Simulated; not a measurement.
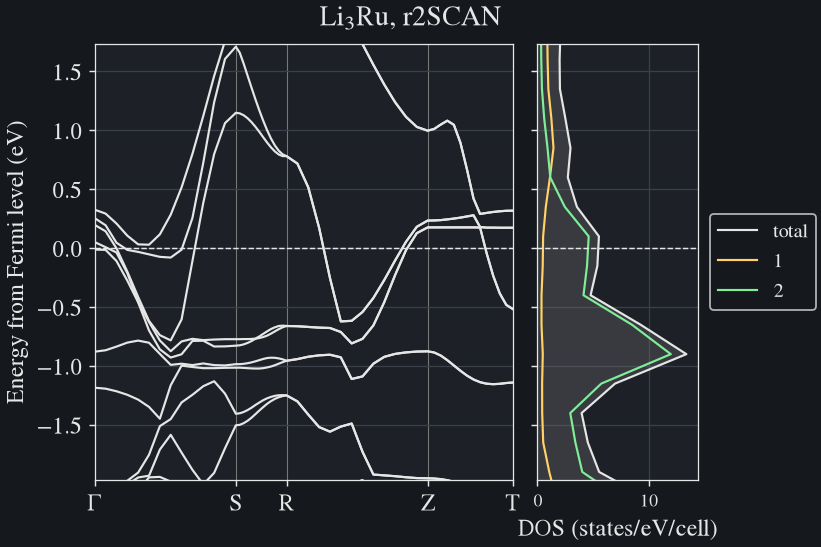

Band structure and density of states. Energies are counted from the Fermi level. The partial curves are projected on Löwdin-orthogonalised atomic shells.

The material is Li3Ru, space group Cmcm (No. 63), 8 atoms in the cell, a structure borrowed from another compound.

Method: DFT with r2SCAN, PAW plane waves, no spin polarisation, 12×7×5 k mesh, 500 eV cutoff.

**Assign each number in the legend. The candidates: Li 2s, Ru 4d.**

1 is Li 2s; 2 is Ru 4d.

**Does this material conduct, going by its bands?**

A metal: bands cross the Fermi level along this path.

The structure was built from a prototype or by substitution, so it need not be a known phase. The atoms aren't at rest in this cell (largest force 1.4 eV/Å), so the relaxed material can differ. The cell is at 10 GPa in this functional.

The run behind this (8 atoms in its input) took 1.7 min of wall time on one thread (processor not recorded). The program was a development build.
